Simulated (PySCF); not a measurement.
**Excited-state calculation, with input and output: C₆H₇N₃**

System: C₆H₇N₃.
Method: TDDFT PBE0/def2-SVPD, vertical, gas phase, core orbitals frozen in the response (PySCF 2.14.0).

The geometry comes from this level: GFN2-xTB. It belongs to a series of runs on one base structure; here: PBE0/def2-SVPD; 1 states.

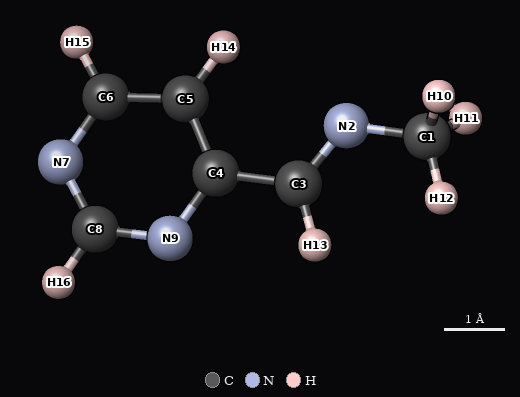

Figure 1. The structure as given in the input (ball-and-stick view, seen at a tilt; atoms are numbered from 1 in the order of the input). Bond lengths as drawn: C–C 1.38 to 1.46 Å, C–H 1.08 to 1.10 Å and C–N 1.26 to 1.42 Å.

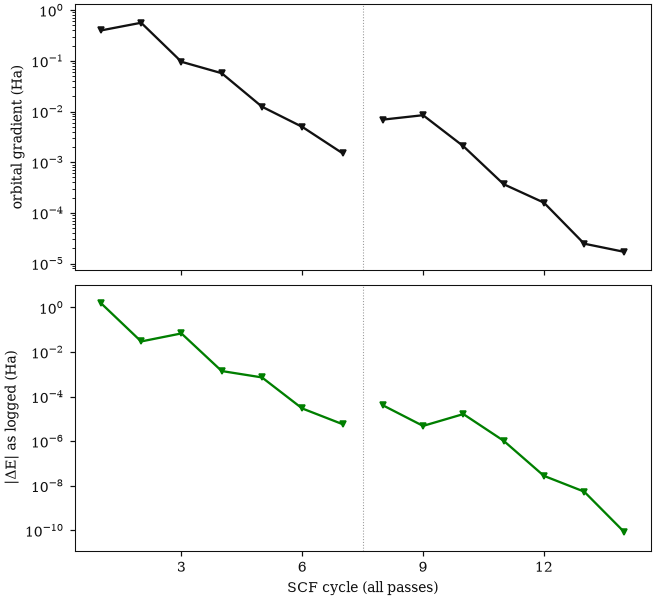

Figure 2. Convergence of the self-consistent field: orbital gradient and size of the energy change against the SCF cycle. The dotted line marks the change from a coarse to the final integration grid. The first 7 cycles use a coarse grid, the final grid takes over at cycle 8, and the field converges after 14 cycles in all.

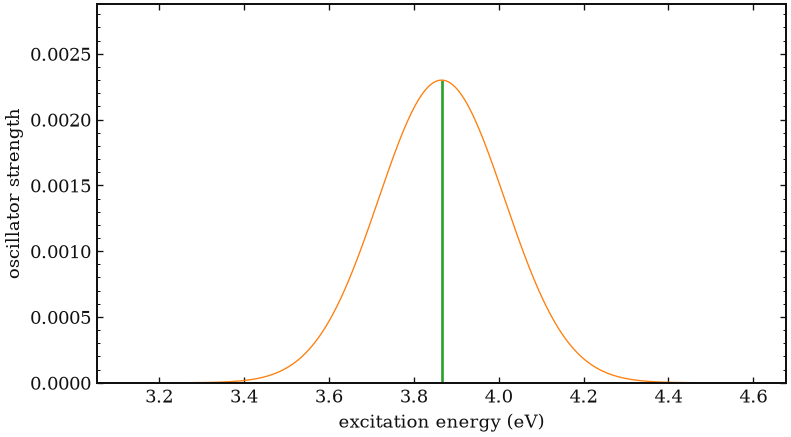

Figure 3. Computed excitations as sticks (degenerate states added up, dark ones marked on the axis), with a Gaussian envelope of 0.35 eV full width at half maximum, scaled to the tallest. Of the 1 states the lowest lies at 3.87 eV (f = 0.002); the strongest line is at 3.87 eV, or 321 nm (f = 0.002).

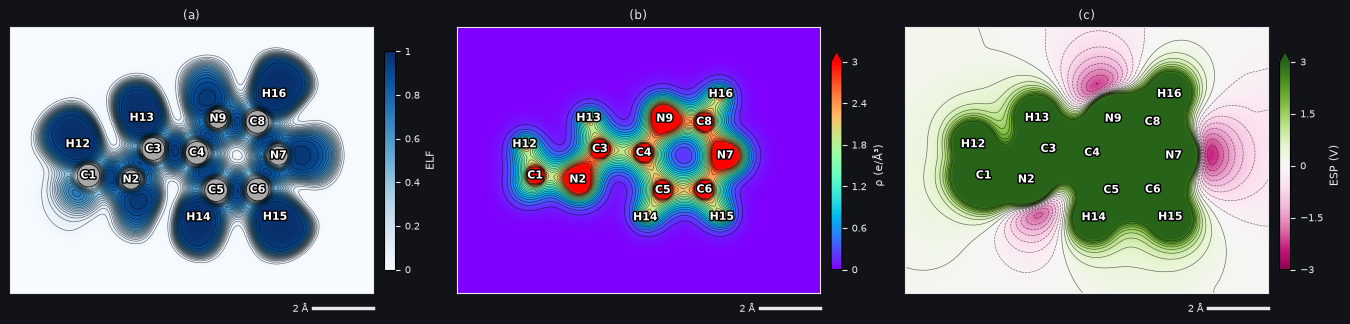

Figure 4. (a) electron localisation function; (b) electron density; (c) molecular electrostatic potential on the plane of atoms C3, C4 and C5. Grey discs, where drawn, cover atomic cores. C–N (1.26 Å): ρ at the midpoint is about 2.9 e/Å³; the ELF peaks at about 0.90 between the atoms (a multiple bond by its length, whose ELF region spreads away from the axis). C–C (1.38 Å): ρ is about 2.1 e/Å³ halfway; the ELF peaks at about 0.95 between the atoms (localised, shared-pair bonding).

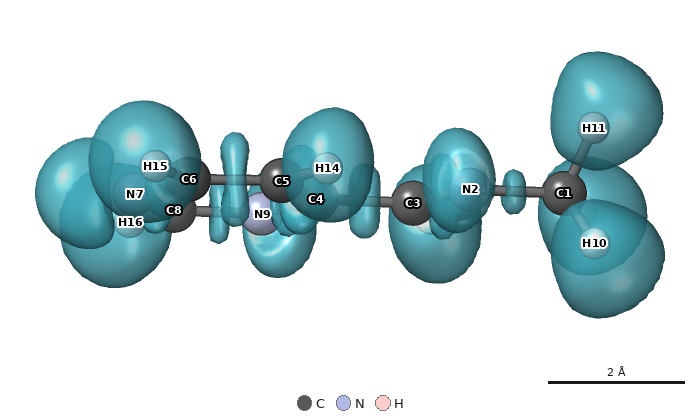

Figure 5. Isosurface of the electron localisation function at 0.85 (cyan), seen from the side. Core shells and regions of very low density are left out. Profiles from the grid: C–N (1.26 Å): the ELF peaks at about 0.90 between the atoms; a multiple bond by its length, whose ELF region spreads away from the axis. C–C (1.38 Å): the ELF peaks at about 0.95 between the atoms (a shared electron pair).

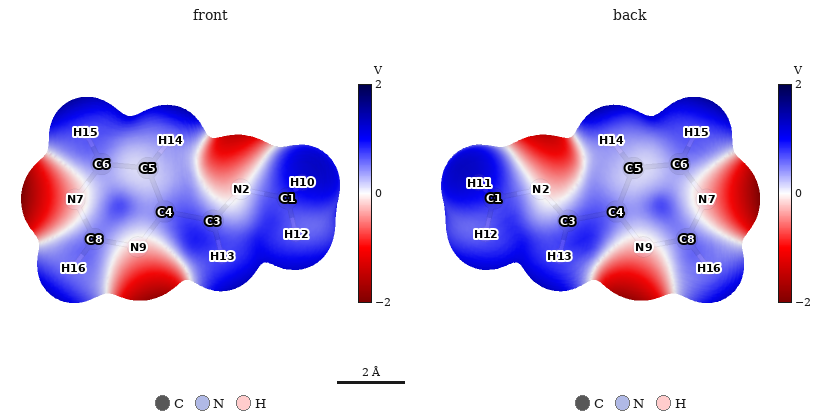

Figure 6. The molecular electrostatic potential painted on the density surface at 0.004 e/bohr³, seen face on and from behind; red is negative and blue positive.

The input that produced these results follows, with the program's output.

The input:
```
{"job": {"kind": "uv", "xc": "PBE0", "basis": "def2-SVPD", "nstates": 1, "ntriplets": 5, "tda": false}, "charge": 0, "multiplicity": 1}
C      3.132466    -0.338237     0.401210
N      1.787649     0.125474     0.374578
C      0.837656    -0.673256     0.155355
C     -0.544496    -0.204290     0.121695
C     -0.883042     1.133660     0.337568
C     -2.231410     1.443494     0.287434
N     -3.157142     0.527534     0.038481
C     -2.729645    -0.706606    -0.159082
N     -1.479492    -1.121996    -0.127232
H      3.564529    -0.069081     1.366325
H      3.689541     0.201336    -0.366462
H      3.232155    -1.419367     0.238059
H      0.967023    -1.748172    -0.023377
H     -0.115031     1.862817     0.530956
H     -2.594781     2.450658     0.449076
H     -3.483576    -1.455025    -0.368511
```

The first line tells a small driver script what to run in PySCF; the rest is the geometry in Å.

Run as:
```bash
OMP_NUM_THREADS=1 python <driver script> task.json out
```

What the program printed:
```
coarse grid: 14048 points
cycle   1  E = -396.2643555889  dE =  1.570e+00  |g| = 3.976e-01  |ddm| = 8.403e+00
cycle   2  E = -396.2345974044  dE =  2.976e-02  |g| = 5.641e-01  |ddm| = 3.194e+00
cycle   3  E = -396.3028367681  dE = -6.824e-02  |g| = 9.581e-02  |ddm| = 1.845e+00
cycle   4  E = -396.3042359620  dE = -1.399e-03  |g| = 5.700e-02  |ddm| = 2.766e-01
cycle   5  E = -396.3049589528  dE = -7.230e-04  |g| = 1.245e-02  |ddm| = 1.263e-01
cycle   6  E = -396.3049881971  dE = -2.924e-05  |g| = 4.979e-03  |ddm| = 3.923e-02
cycle   7  E = -396.3049939753  dE = -5.778e-06  |g| = 1.502e-03  |ddm| = 1.605e-02
final grid: 137832 points
cycle   8  E = -396.3515487604  dE = -4.074e-05  |g| = 6.912e-03  |ddm| = 2.009e-01
cycle   9  E = -396.3515439427  dE =  4.818e-06  |g| = 8.461e-03  |ddm| = 5.234e-02
cycle  10  E = -396.3515603085  dE = -1.637e-05  |g| = 2.070e-03  |ddm| = 2.746e-02
cycle  11  E = -396.3515613478  dE = -1.039e-06  |g| = 3.681e-04  |ddm| = 5.694e-03
cycle  12  E = -396.3515613755  dE = -2.767e-08  |g| = 1.593e-04  |ddm| = 1.043e-03
cycle  13  E = -396.3515613809  dE = -5.414e-09  |g| = 2.467e-05  |ddm| = 3.934e-04
cycle  14  E = -396.3515613809  dE = -8.151e-11  |g| = 1.698e-05  |ddm| = 1.271e-04
converged SCF energy = -396.3515613809

Static polarisability (au): isotropic 93.783, principal 53.904 90.679 136.767

Singlet excitations
state   eV       nm        f      main configurations
  1   3.8655    320.7   0.00230   H->L 0.97

Triplet excitations (Tamm-Dancoff, eV): 3.3601 3.4826 3.5541 4.3461 4.6135
```

Key numbers:

- outcome: converged
- total energy: −396.351561 hartree
- HOMO: −7.49 eV
- LUMO: −2.09 eV
- dipole moment: 2.28 D
- mean polarisability: 93.78 a.u.
- lowest singlet excitation: 3.87 eV
- hardware: 1 CPU thread, shared host
- wall time: 40 s
- peak memory: 0.96 GiB

Notes:

Settings chosen away from the usual ones: PBE0/def2-SVPD; 1 states.

Hardware: one thread of Arm Neoverse V2. The machine was shared with other jobs.
